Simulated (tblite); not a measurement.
```xyz
16
charge 0, multiplicity 1
C     2.5732   -0.0391   -0.5285
B     1.0255   -0.0769   -0.1790
O     0.1674   -0.6382   -1.0747
C    -1.2128   -0.7040   -0.8081
C    -1.6423    0.4372    0.1158
F    -2.9578    0.2681    0.4862
C    -0.7525    0.4407    1.3603
O     0.6084    0.4553    1.0033
H     2.7521   -0.3045   -1.5648
H     3.1243   -0.7384    0.0943
H     2.9934    0.9448   -0.3450
H    -1.7425   -0.6460   -1.7648
H    -1.4517   -1.6632   -0.3305
H    -1.5763    1.3996   -0.4074
H    -0.9478    1.3277    1.9722
H    -0.9682   -0.4541    1.9591
```

Work out the structure from the coordinates.

The molecule is C₄H₈BFO₂. Its SMILES string is `CB1OCC(F)CO1`. Independent rings (smallest set): 1 of 6 members. Among its groups: C–F bond. Coordination: 4 C tetrahedral; 1 B trigonal planar; 2 O bent.

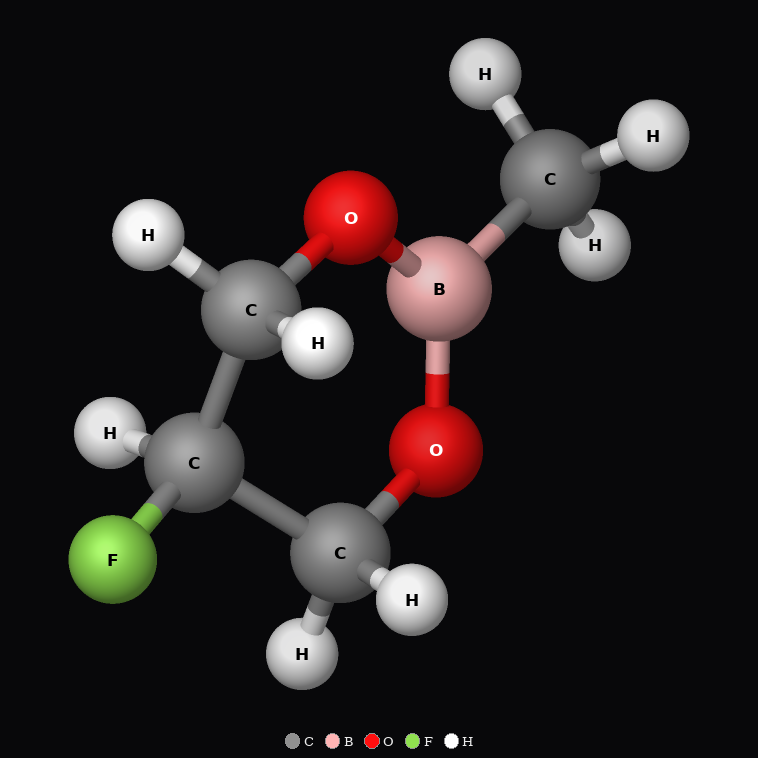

(Drawn from a calculation with tblite.)

Timing: the GFN2-xTB harmonic vibrations run behind this (16 atoms in its input) took 0.45 s on one thread of Arm Neoverse V1, with a peak memory of 0.18 GiB. The host was shared, so the time is rough.
